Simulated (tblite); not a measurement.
CH$_{7}$B$_{3}$N$_{4}$: molecular dynamics (part 1 of 3)

CH$_{7}$B$_{3}$N$_{4}$, computed with GFN2-xTB Langevin dynamics, gas phase (tblite 0.8.0).

It belongs to a series of runs on one base structure; here: H on B replaced by N=CH2.

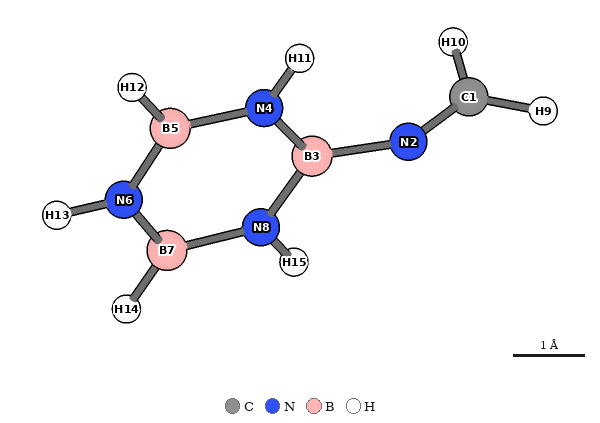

The structure as given in the input (ball-and-stick view, seen at a tilt; atoms are numbered from 1 in the order of the input).

Input:
```
{"job": {"kind": "md", "xc": "GFN2-xTB", "basis": "xTB", "temperature": 600, "steps": 2000, "every": 50}, "charge": 0, "multiplicity": 1}
C      3.062118     0.231704    -0.466256
N      1.947133     0.177774     0.072391
B      0.559511     0.051567    -0.113902
N     -0.277841     1.205643    -0.232564
B     -1.686531     1.118582    -0.274818
N     -2.259511    -0.176380    -0.189504
B     -1.490957    -1.362448    -0.066143
N     -0.086296    -1.222430    -0.032968
H      3.959001     0.351495     0.142222
H      3.231130     0.163891    -1.548777
H      0.163762     2.110417    -0.278402
H     -2.353987     2.079853    -0.381856
H     -3.263834    -0.257729    -0.215865
H     -1.998757    -2.420126     0.000009
H      0.490644    -2.043823     0.058864
```

The first line tells a small driver script what to run in tblite; the rest is the geometry in Å.

Hardware: 1 CPU thread, shared host.

Run as:
```bash
OMP_NUM_THREADS=1 python <driver script> task.json out
```

What the program printed:
```
t/fs     T/K      E/eV
    0.0   478.5   -578.96538
   25.0   337.3   -578.34378
   50.0   388.5   -578.32536
   75.0   400.5   -578.33754
  100.0   493.6   -578.49351
  125.0   500.9   -578.27620
  150.0   537.3   -578.29133
  175.0   531.1   -578.11846
  200.0   457.0   -578.12184
  225.0   598.0   -578.30324
  250.0   418.3   -578.19167
  275.0   445.0   -578.32385
  300.0   487.1   -578.36441
  325.0   589.4   -578.33616
  350.0   552.8   -578.21623
  375.0   465.1   -578.32770
  400.0   543.5   -577.96302
  425.0   464.3   -578.07209
  450.0   538.6   -578.29701
  475.0   428.1   -577.95076
  500.0   686.0   -578.34968
  525.0   449.1   -577.73547
  550.0   574.7   -577.74154
  575.0   725.1   -578.01759
  600.0   556.8   -577.81849
  625.0   907.4   -578.30357
  650.0   711.1   -578.27949
  675.0   599.6   -578.08075
  700.0   520.7   -578.06516
  725.0   619.4   -578.15196
  750.0   747.9   -578.09422
  775.0   705.7   -578.00706
  800.0   640.2   -578.20254
  825.0   520.6   -578.22748
  850.0   358.8   -578.20856
  875.0   407.3   -578.09054
  900.0   446.6   -577.63842
  925.0   563.7   -578.06145
  950.0   634.1   -578.10347
  975.0   557.0   -578.12669
 1000.0   497.7   -577.85194
```

Trajectory as extended XYZ (Å, eV, eV/Å), 41 frames, from step=0 to step=40:
```
15
Properties=species:S:1:pos:R:3:forces:R:3 step=0 time_fs=0.0 energy=-578.96538 temperature=478.5
C     3.0621    0.2317   -0.4663   -0.0007  -0.0087   0.0038
N     1.9471    0.1778    0.0724    0.0040   0.0005  -0.0039
B     0.5595    0.0516   -0.1139   -0.0015   0.0027  -0.0006
N    -0.2778    1.2056   -0.2326   -0.0021   0.0018   0.0007
B    -1.6865    1.1186   -0.2748    0.0010  -0.0006   0.0050
N    -2.2595   -0.1764   -0.1895    0.0023  -0.0031  -0.0080
B    -1.4910   -1.3624   -0.0661    0.0005  -0.0027   0.0004
N    -0.0863   -1.2224   -0.0330    0.0025  -0.0021  -0.0039
H     3.9590    0.3515    0.1422   -0.0027   0.0033  -0.0027
H     3.2311    0.1639   -1.5488    0.0008   0.0008   0.0004
H     0.1638    2.1104   -0.2784    0.0004   0.0029  -0.0018
H    -2.3540    2.0799   -0.3819    0.0028   0.0013   0.0053
H    -3.2638   -0.2577   -0.2159   -0.0054  -0.0012  -0.0025
H    -1.9988   -2.4201    0.0000   -0.0015   0.0004   0.0017
H     0.4906   -2.0438    0.0589   -0.0003   0.0046   0.0061
15
Properties=species:S:1:pos:R:3:forces:R:3 step=1 time_fs=25.0 energy=-578.34378 temperature=337.3
C     3.0234    0.2097   -0.6167   -1.2770   0.0846   0.1762
N     1.9677    0.1598    0.0455   -1.1546  -0.2672  -0.8578
B     0.5181    0.0471   -0.0604    1.7476   1.1333   0.1618
N    -0.2688    1.2400   -0.0891   -0.5065   0.7353  -0.3885
B    -1.6874    1.1264   -0.3174    1.3973  -1.8517   0.8358
N    -2.2280   -0.2138   -0.2455   -1.6519   2.2085  -0.4765
B    -1.4799   -1.3388   -0.0605   -0.9915  -2.7070  -0.8121
N    -0.1250   -1.1911    0.0306    2.4968  -1.5148   0.3094
H     3.8752    0.2835   -0.0415    2.1956   0.1501   1.2495
H     3.2746    0.2406   -1.6758   -0.8701  -0.1475  -0.4553
H     0.2300    2.1543   -0.0674   -0.7764  -1.0571  -0.1247
H    -2.4110    1.9527   -0.4867   -0.8378   1.5651  -0.2841
H    -3.2314   -0.3422   -0.4228    0.6534   0.3006   0.1632
H    -1.9640   -2.4350   -0.2885    0.2253   0.5561   0.5614
H     0.4869   -2.0267    0.0945   -0.6502   0.8116  -0.0583
15
Properties=species:S:1:pos:R:3:forces:R:3 step=2 time_fs=50.0 energy=-578.32536 temperature=388.5
C     2.9487    0.1963   -0.7501   -1.8527  -0.2685   0.3522
N     1.9268    0.1459   -0.0208   -1.2348   0.3208  -0.8279
B     0.4555    0.1198    0.0576    1.8844  -0.0594  -0.9479
N    -0.3283    1.3098   -0.0126   -1.8626  -1.4034  -0.1924
B    -1.7654    1.1673   -0.2346    1.0619  -1.6709   0.1736
N    -2.3038   -0.1759   -0.3020    0.2507   0.7206   0.0561
B    -1.5115   -1.3311   -0.1210   -0.7180  -0.8071   0.8169
N    -0.1555   -1.1918    0.0967    1.7920   0.8523  -0.1025
H     3.8165    0.1932   -0.1911    2.2766   0.0746   0.8312
H     3.1283    0.1784   -1.8440   -0.8638   0.0705   0.2684
H     0.0562    2.2227   -0.0247    0.4267   0.5124   0.0311
H    -2.4346    2.0638   -0.3900   -0.6262   0.9719  -0.0885
H    -3.2846   -0.4220   -0.4005    0.2107   0.7903  -0.0573
H    -2.0414   -2.3620    0.0913    0.0067  -0.1521  -0.3940
H     0.5474   -1.9304    0.1382   -0.7516   0.0478   0.0810
15
Properties=species:S:1:pos:R:3:forces:R:3 step=3 time_fs=75.0 energy=-578.33754 temperature=400.5
C     2.8330    0.1117   -0.8276    0.7150  -1.0421   0.8912
N     1.8541    0.1665   -0.0589   -0.5248   0.4817  -0.6495
B     0.4322    0.2005   -0.0005   -0.2623   0.5006  -0.1179
N    -0.4764    1.3123   -0.0195    0.2303   1.6967   0.2513
B    -1.8755    1.1515   -0.1940    0.8452  -0.7984   0.0240
N    -2.3825   -0.1574   -0.2992    0.5231  -0.8517   0.4412
B    -1.5814   -1.3358   -0.0356    0.2171   0.9090  -0.7982
N    -0.2062   -1.0845    0.1281    0.5479   0.2205   0.1047
H     3.7777   -0.1652   -0.2777   -0.2892   0.5578  -0.9311
H     2.8870    0.0957   -1.9534   -0.3343   0.2431   0.9620
H    -0.2975    2.3535    0.0673    0.7244  -1.9895  -0.2055
H    -2.4219    2.1385   -0.3011   -1.1234   0.6635  -0.1188
H    -3.3442   -0.3085   -0.5063   -0.5932   0.0109  -0.0865
H    -1.9469   -2.4257   -0.2230   -0.3241  -0.1286   0.3012
H     0.4924   -1.7948    0.2777   -0.3514  -0.4735  -0.0680
15
Properties=species:S:1:pos:R:3:forces:R:3 step=4 time_fs=100.0 energy=-578.49351 temperature=493.6
C     2.7253    0.1353   -0.8176    1.3232  -0.3114  -2.3922
N     1.8059    0.4007   -0.0626   -1.6635  -0.0941   1.4152
B     0.3753    0.2259   -0.0717   -0.1232   0.7026   0.1627
N    -0.5265    1.3224   -0.1146   -1.1497  -0.4405  -0.2061
B    -1.9605    1.1639   -0.1448    1.2898  -0.1175  -0.0435
N    -2.4311   -0.1399   -0.2653   -0.6667  -1.4586   0.4562
B    -1.6122   -1.2942   -0.0028    0.1650   0.2401   0.6002
N    -0.2388   -1.0532    0.1589    1.4198   0.1617  -0.4485
H     3.8085    0.2161   -0.5155   -1.0900  -0.0714  -0.3443
H     2.4890   -0.1272   -1.9332    0.8806   0.1498   1.2748
H    -0.2489    2.2631   -0.2264    0.7320   0.7895   0.0620
H    -2.6784    2.0516   -0.0422   -0.3341   0.6281  -0.0991
H    -3.4372   -0.3032   -0.2601    0.3698   0.1074  -0.1174
H    -2.0005   -2.3544    0.3160   -0.3276  -0.0134  -0.3843
H     0.4970   -1.7438    0.3018   -0.8254  -0.2722   0.0642
15
Properties=species:S:1:pos:R:3:forces:R:3 step=5 time_fs=125.0 energy=-578.27620 temperature=500.9
C     2.6944    0.1858   -0.7254   -1.2007   0.6210  -0.1041
N     1.6913    0.5137   -0.0182    2.5212  -0.3696  -0.7000
B     0.3295    0.2197   -0.0659   -1.8042   1.7896  -0.3937
N    -0.6157    1.3972   -0.2810   -0.3871  -1.4874   1.0822
B    -2.0325    1.1634   -0.1548    0.0302   1.1537  -0.6138
N    -2.5151   -0.1615   -0.0885   -1.0859  -0.2801  -1.2680
B    -1.6686   -1.2427    0.1143    0.7525  -1.3930   0.3692
N    -0.2533   -1.0550    0.1311    0.2900  -0.7605   0.4343
H     3.7280    0.5665   -0.5816   -0.8275  -0.3357   0.3436
H     2.5283   -0.3755   -1.6735    0.3932   0.1512   0.3739
H    -0.2900    2.3562   -0.2036    0.1680  -0.5170  -0.1995
H    -2.9174    2.0067   -0.1993    0.9963  -0.2066  -0.0180
H    -3.4361   -0.3926   -0.5174    0.8060   0.5138   1.1292
H    -2.1059   -2.3261    0.3185    0.0791   0.0820  -0.1948
H     0.3632   -1.8735    0.3237   -0.7311   1.0385  -0.2404
15
Properties=species:S:1:pos:R:3:forces:R:3 step=6 time_fs=150.0 energy=-578.29133 temperature=537.3
C     2.6409    0.1404   -0.6576   -1.2266   0.3517   0.7617
N     1.5715    0.5165   -0.1088    1.9887  -0.8009  -0.3727
B     0.2191    0.2349   -0.0756   -1.1447   1.7431  -0.6520
N    -0.7227    1.3332   -0.3009    1.6980   0.9337  -1.3551
B    -2.1023    1.1460   -0.3105   -0.1730   1.4507   0.1648
N    -2.5314   -0.1674   -0.0145   -0.5734   0.9757   0.7292
B    -1.7126   -1.2704    0.2507    0.4380   0.0000  -0.4777
N    -0.3216   -1.0262    0.2065   -0.2741  -0.7831  -0.0331
H     3.5878    0.3276   -0.1988    0.5472   0.3886   0.3363
H     2.7114   -0.4056   -1.5842   -0.2026  -0.2083  -0.5554
H    -0.3150    2.2004   -0.7487   -0.5878  -1.2402   1.0531
H    -2.8078    2.1665   -0.4301    0.3894  -1.2833   0.0104
H    -3.4035   -0.1261    0.4526   -1.1971  -0.5707  -0.2339
H    -2.1972   -2.3190    0.2970    0.0328  -0.5072   0.3743
H     0.3164   -1.7938    0.2015    0.2853  -0.4498   0.2501
15
Properties=species:S:1:pos:R:3:forces:R:3 step=7 time_fs=175.0 energy=-578.11846 temperature=531.1
C     2.5921    0.1436   -0.7186    1.9564   0.4372   1.1693
N     1.6119    0.3777   -0.0307   -1.8513   0.8528   0.4980
B     0.2116    0.2416   -0.1450   -0.6831   1.5402   0.2245
N    -0.7556    1.3741   -0.4237    1.9737  -2.2152   1.0909
B    -2.1245    1.1384   -0.3024   -0.2704   0.2792  -0.6147
N    -2.5912   -0.1317    0.2096    0.1603   0.5298  -1.8561
B    -1.6999   -1.2308    0.3376    0.3901   0.1067   0.5749
N    -0.2930   -1.0086    0.2565    0.2646  -1.4801   0.7067
H     3.5608    0.3278   -0.2535    0.3359  -0.0834  -0.1271
H     2.6088   -0.2283   -1.6870   -0.0657  -0.6480  -1.9330
H    -0.3589    2.2869   -0.4221    0.1176   0.4270  -0.4687
H    -2.7676    1.9686   -0.8810   -0.3874  -0.3711   0.7000
H    -3.5075   -0.3188   -0.1808   -0.1045  -0.2256   0.8110
H    -2.0798   -2.2853    0.6137   -0.2961  -0.5080   0.0229
H     0.4137   -1.7507    0.5729   -1.5401   1.3587  -0.7986
15
Properties=species:S:1:pos:R:3:forces:R:3 step=8 time_fs=200.0 energy=-578.12184 temperature=457.0
C     2.6223    0.1990   -0.8849    0.0830   1.4973   3.5607
N     1.6278    0.3054   -0.1345   -0.8146  -0.0281  -0.4600
B     0.2017    0.1850   -0.1124   -0.7514   0.7751  -0.2996
N    -0.7477    1.3088   -0.4374    2.9961  -1.3564  -0.7108
B    -2.1150    1.1013   -0.3381   -0.3978  -0.2959   0.4318
N    -2.6214   -0.1598    0.1743   -0.5780   1.8750   0.4539
B    -1.8131   -1.2220    0.5466    0.2906  -0.8306  -0.2857
N    -0.4347   -1.0045    0.2999   -1.0674   1.2394  -0.0687
H     3.5880    0.5183   -0.4586   -0.0614  -0.3275  -0.0683
H     2.6399   -0.0129   -1.8726   -0.1937  -0.9159  -3.0571
H    -0.1761    1.9192   -1.0331   -1.2457   0.4467   0.5938
H    -2.8811    1.9487   -0.5216   -0.2557   0.3854  -0.3084
H    -3.5432   -0.0372    0.5748   -0.0901  -0.5232  -0.4338
H    -2.2464   -2.2911    0.8741    0.2706   0.5135   0.0581
H     0.1642   -1.7307    0.4398    1.8155  -2.4548   0.5941
15
Properties=species:S:1:pos:R:3:forces:R:3 step=9 time_fs=225.0 energy=-578.30324 temperature=598.0
C     2.5592    0.3385   -1.0896    0.0782   0.6900   2.9557
N     1.5543    0.2246   -0.3571    0.9879  -0.6585  -0.4904
B     0.2095   -0.0031   -0.2155   -1.9423  -0.2411   0.5252
N    -0.6695    1.1102   -0.4721    0.6866   0.0777   0.2800
B    -2.0635    1.1685   -0.3190    0.9343  -1.0737   0.1506
N    -2.6076   -0.0234    0.2483   -0.4862   1.0803  -1.0897
B    -1.8467   -1.1510    0.5543   -0.7738  -1.7647   1.2646
N    -0.4580   -1.1422    0.3722    2.0619  -1.2969  -0.3050
H     3.4752    0.6074   -0.5259    0.0011  -0.1003  -0.6855
H     2.5780    0.3372   -2.1287    0.0438  -0.3320  -1.7313
H    -0.0652    1.8789   -0.6442   -0.2429   1.1238  -0.5717
H    -2.7122    2.0020   -0.7498   -0.4182   0.7379  -0.0848
H    -3.6018   -0.0423    0.1094   -0.2613  -0.4796   0.6037
H    -2.4305   -2.1160    1.0989    0.7024   0.7965  -0.6819
H     0.1605   -1.9929    0.5497   -1.3714   1.4406  -0.1396
15
Properties=species:S:1:pos:R:3:forces:R:3 step=10 time_fs=250.0 energy=-578.19167 temperature=418.3
C     2.3788    0.4177   -1.3404    1.9690  -0.4211   0.2515
N     1.5043   -0.0048   -0.6030   -2.8002  -0.2337   1.3520
B     0.1709   -0.0331   -0.1815   -0.4968  -1.3136  -0.2113
N    -0.5948    1.1756   -0.4639   -0.7908  -1.5130   0.6348
B    -2.0094    1.1983   -0.1662    1.9083  -0.7172  -0.1859
N    -2.6299   -0.0002    0.2745    0.6872   0.8986   0.0085
B    -1.9339   -1.2044    0.5825   -0.1131  -1.0326   0.4614
N    -0.5251   -1.2908    0.3869   -0.5410   3.8895  -1.1419
H     3.2532    0.8536   -0.8491    0.2554   0.4127  -0.4169
H     2.5028    0.0433   -2.3398    0.0004   0.2641  -0.7983
H    -0.1572    1.9499   -0.9259    0.1241   0.1143   0.0982
H    -2.4752    2.2241   -0.2643   -0.9823   0.8635  -0.1172
H    -3.5741    0.1833    0.5497   -0.4258  -0.6221   0.0914
H    -2.6054   -2.1331    1.0322    0.7212   0.6144  -0.3554
H     0.0861   -2.0246    0.5882    0.4844  -1.2039   0.3291
15
Properties=species:S:1:pos:R:3:forces:R:3 step=11 time_fs=275.0 energy=-578.32385 temperature=445.0
C     2.3776    0.3444   -1.4399   -2.5292  -0.9748   0.9247
N     1.3874   -0.0490   -0.7558    1.4197  -0.0633  -0.7956
B     0.0983   -0.1618   -0.3113   -0.0416  -0.1490   0.5049
N    -0.6163    1.0548   -0.4317   -1.0911   0.2537   0.5008
B    -1.9346    1.1986    0.0524    0.6872  -0.3282  -0.3806
N    -2.5964    0.0182    0.3890   -2.1824  -0.4624   0.1833
B    -1.9538   -1.2399    0.4997   -1.8593  -0.8568   0.1054
N    -0.5942   -1.2254    0.3798    2.9378  -0.7697  -0.6890
H     3.1037    0.8681   -0.8643    1.0694   0.2957  -0.3569
H     2.3605    0.1589   -2.5210    0.5914   0.2586   0.2740
H    -0.1461    1.8743   -0.7105    0.5810   0.7714  -0.4348
H    -2.4317    2.2164    0.1094   -0.5123   0.9811  -0.0118
H    -3.6356    0.0820    0.4762    1.2887  -0.2279   0.0996
H    -2.5428   -2.3025    0.5981    0.2180   0.8111   0.2371
H    -0.0224   -2.0636    0.5491   -0.5772   0.4605  -0.1610
15
Properties=species:S:1:pos:R:3:forces:R:3 step=12 time_fs=300.0 energy=-578.36441 temperature=487.1
C     2.4103    0.2214   -1.4841    0.9748   0.8336  -1.5266
N     1.4037   -0.0413   -0.8624   -2.3252  -1.0528   2.0632
B     0.1176   -0.1608   -0.3481    0.1525   1.0896   0.4109
N    -0.5817    1.1372   -0.2866   -1.0098  -0.5487   0.2398
B    -1.9857    1.1420    0.1396    2.1354   1.5956  -0.9192
N    -2.5962   -0.0580    0.3841    0.7486  -2.0027   0.1772
B    -1.8882   -1.3199    0.4969   -1.0205   0.2521   0.9866
N    -0.5287   -1.3280    0.2765    1.5352   0.7758  -1.3067
H     3.2889    0.6766   -0.9652   -0.2815  -0.5076  -0.7426
H     2.2975    0.1221   -2.5946    1.1330   0.2049   0.4696
H    -0.1298    2.0284   -0.5495   -0.3516  -1.0962   0.2341
H    -2.5268    2.1777    0.2293   -0.1415   0.0559   0.0199
H    -3.5248   -0.0635    0.6994   -1.2762   0.0031   0.2824
H    -2.3829   -2.2694    1.0143   -0.1501   0.1936  -0.3449
H     0.0206   -2.1734    0.3728   -0.1229   0.2038  -0.0439
```

Run time: the tblite run behind this (15 atoms in its input) took 32 s on one thread of Intel Xeon at 2.5 GHz, with a peak memory of 0.18 GiB. The machine was shared with other jobs, which can slow a run.
